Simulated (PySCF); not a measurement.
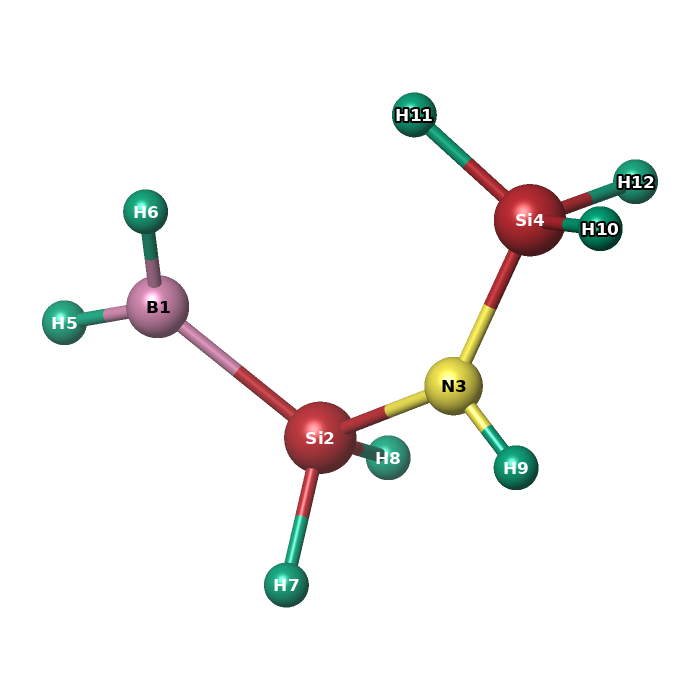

Computed geometry: GFN2-xTB optimisation. No frequency run is at hand to confirm it as a minimum. Properties computed with B3LYP/pcJ-1 indirect spin-spin coupling, non-relativistic, gas phase (PySCF 2.14.0). Isotopes: 11B, 1H, 15N, 29Si.

Give the spin–spin coupling constants of these pairs, with the number of bonds between them: B1/H6, Si2/H7, Si4/H11, B1/H7, B1/H8, Si2/H9, N3/H8, Si2/H10, Si2/H12.

| pair | bonds apart | J (Hz) |
| --- | --- | --- |
| B1, H6 | 1 | 133.0 |
| Si2, H7 | 1 | −196.0 |
| Si4, H11 | 1 | −218.6 |
| B1, H7 | 2 | 7.0 |
| B1, H8 | 2 | 13.2 |
| Si2, H9 | 2 | 2.7 |
| N3, H8 | 2 | −3.2 |
| Si2, H10 | 3 | −9.4 |
| Si2, H12 | 3 | 0.7 |

The geometry is semi-empirical. Around B, Si such bond lengths and angles can be off by a tenth of an ångström or more and by several degrees, and values that hang on the shape move with them.

The B3LYP/pcJ-1 indirect spin-spin coupling run behind this (12 atoms in its input) took 23 s of wall time on one thread of Intel Xeon Platinum 8488C, with a peak memory of 0.87 GiB. The host was shared, so the time is rough.
